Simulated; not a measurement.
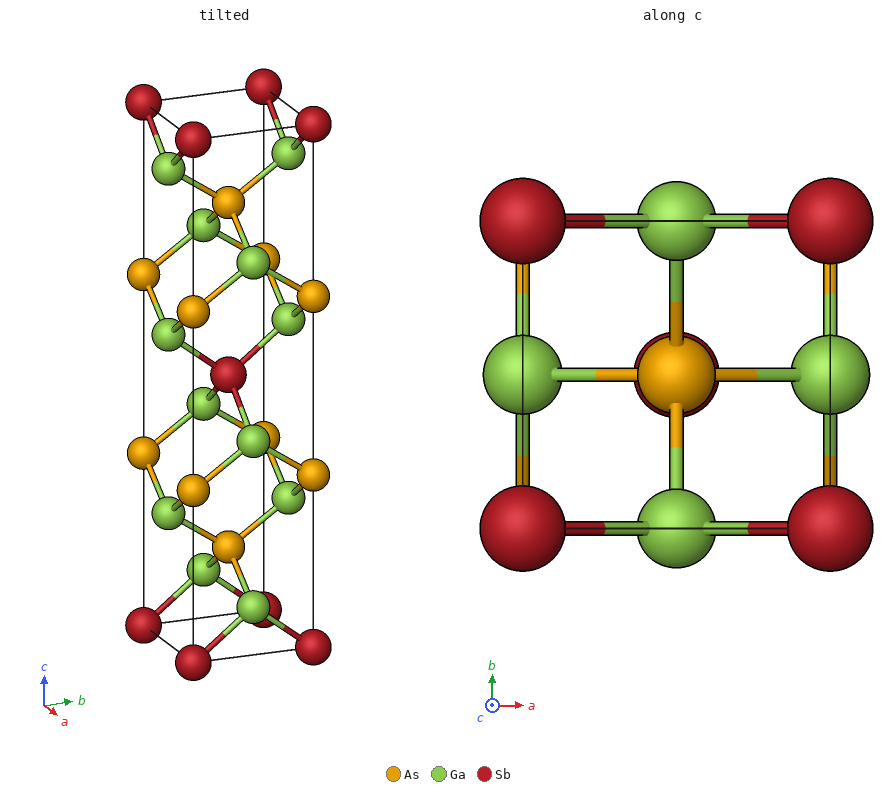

Drawn in the ball-and-stick manner and seen slightly off an axis and along the c axis. Lines trace the edges of the conventional unit cell.

Ga$_{3}$SbAs$_{2}$, space group I-4m2 (No. 119), a = 4.121 Å, b = 4.121 Å, c = 17.455 Å, α = 90.00°, β = 90.00°, γ = 90.00°. The structure comes from a structure type filled with these elements by a generator (whether the compound takes this form wasn't checked). Earlier steps of the study, as a rule a relaxation of our own, may have changed the cell and positions, so they can lie some per cent off the listed ones. It was the input of a calculation with the program.

This one geometry was computed with an electronic-structure code (DFT, plane waves, PAW) at three levels of theory: PBE with spin-orbit coupling, HSE06 and r2SCAN. It was relaxed beforehand with r2SCAN.

### Which level gives the highest pressure at this volume, and what does that say about its equilibrium volume?

Highest: PBE with spin-orbit coupling (2.5 GPa), which points to the largest equilibrium volume. Lowest, with the smallest volume: HSE06 (0.4 GPa) and r2SCAN (0.0 GPa). Levels within 0.5 GPa of each other can't be told apart.

### How does the band gap change with the level of theory?

PBE with spin-orbit coupling: a gap of 0.09 eV, indirect, though the smallest direct gap is only 8 meV larger; r2SCAN: a gap of 0.45 eV, direct; HSE06: a gap of 0.81 eV, direct.

### Collect the results in a table.

| level | cutoff (eV) | k-mesh of the run's cell | gap (eV) | pressure (GPa) |
| --- | --- | --- | --- | --- |
| PBE with spin-orbit coupling | 420 | 8×8×8 | 0.09 | 2.5 |
| HSE06 | 420 | 6×6×6 | 0.81 | 0.4 |
| r2SCAN | 500 | 8×8×8 | 0.45 | 0.0 |

Gaps are taken on the k-mesh, the band path or extra points of each run.

Timing: 3 timed runs behind this (inputs of 6 atoms) took 12 s to 8.4 min of wall time each, on 4 threads of Intel Xeon 6975P-C (Granite Rapids). For example: r2SCAN single point, 12 s; HSE06 single point, 8.4 min. Launch command: `dft run input.yaml --threads 4 --pin off --max-ram 6451MiB --backend cpu --events-out ev --progress --plain --runs-dir out`. Each time covers all that its run computed. The hosts were shared, and the program was a development build.
